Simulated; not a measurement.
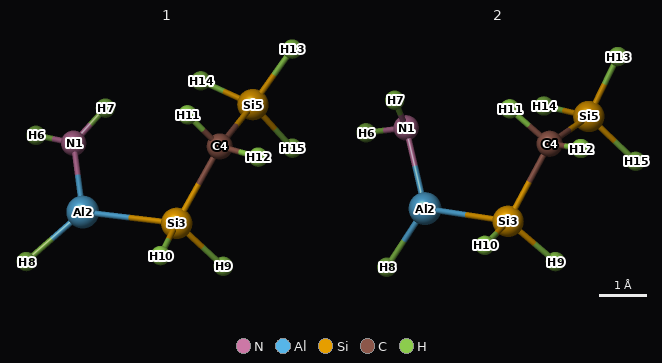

Two geometries of CH10AlNSi2, drawn at one scale. One is the start of a relaxation, the other its converged end. A ball-and-stick model, seen at a tilt.

The calculation used RKS PBE-D4/6-31G. Set-up: no spin polarisation; force threshold 0.02 eV/Å; at most 40 steps.

> Which of the two is the end point?

Structure 1 is the relaxed one. The run prepares the start of a later molecular dynamics calculation, from a guessed geometry. Over 22 accepted moves (26 points after the start) the energy falls by 1.145 eV. The largest force component goes from 2.8 to 0.016 eV/Å. The line search rejected the trial steps at points 5, 16, 22, 24 of the run, counted from 0. The forces were under the threshold at step 23 (counted from 0), but the run went on from there. The largest move after the best rigid fit is that of H7, 1.41 Å. By element the largest moves are H 1.41 Å, N 0.41 Å, Al 0.30 Å, Si 0.29 Å, C 0.11 Å. Among the contacts that change: Al2–Si3 2.335 → 2.467 Å, Si3–H9 1.444 → 1.525 Å, N1–Al2 1.888 → 1.808 Å, N1–H6 1.093 → 1.021 Å. Among the angles between lasting bonds that change: Al2–N1–H6 106.2° → 123.5°, Al2–N1–H7 110.4° → 124.5°, N1–Al2–H8 122.7° → 115.2°. Among other motions, groups turn about Al2–Si3 by about 25°.

Limits of the set-up: the basis has no polarisation functions, which atoms past neon need.

Time and hardware: the PBE-D4/6-31G relaxation behind this (15 atoms in its input) needed 2.4 min of wall time on one thread of Arm Neoverse V1, with a peak memory of 0.16 GiB. The command was `dft run input.yaml --threads 1 --pin off --max-ram 2048MiB --backend cpu --events-out ev --progress --plain --runs-dir out`. The host was shared with other jobs. The program was a development build.
